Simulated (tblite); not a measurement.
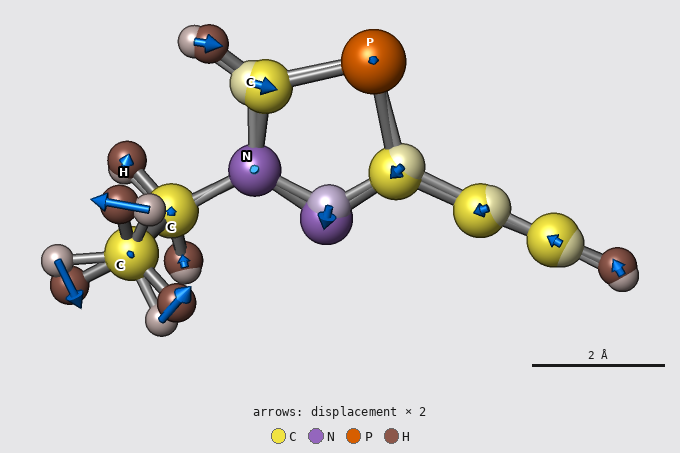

A relaxation of C6H7N2P. The starting structure is drawn faded, the final one solid; blue arrows show the displacements, magnified 2 times. The two geometries are superimposed by the best rigid fit.

The picture is a ball-and-stick view, seen face on.

All numbers below come from GFN2-xTB geometry optimisation, gas phase (tblite 0.8.0). 

> Atoms of which element are displaced furthest, and by how much?

Hydrogen: up to 0.47 Å, against 0.21 Å for nitrogen.

> Describe the change and its energy.

After 60 geometry steps the energy has fallen by 27.0 kcal/mol. An H atom moves most after the best rigid fit: 0.47 Å. By element the largest moves are H 0.47 Å, N 0.21 Å, C 0.20 Å, P 0.06 Å. Some distances before and after: C–P 1.897 → 1.721 Å, C–H 1.140 → 1.088 Å, C–N 1.490 → 1.442 Å, C–C 1.448 → 1.405 Å. Among the angles between lasting bonds that change: C–N–N 122.7° → 110.8°, N–C–P 103.1° → 112.7°, N–C–P 106.3° → 114.9°. Groups turn about C–C by about 30°.

The GFN2-xTB geometry optimisation behind this (16 atoms in its input) needed 0.43 s (wall time) on one thread of Arm Neoverse V1, with a peak memory of 0.18 GiB. The host was shared with other jobs, which can slow a run.
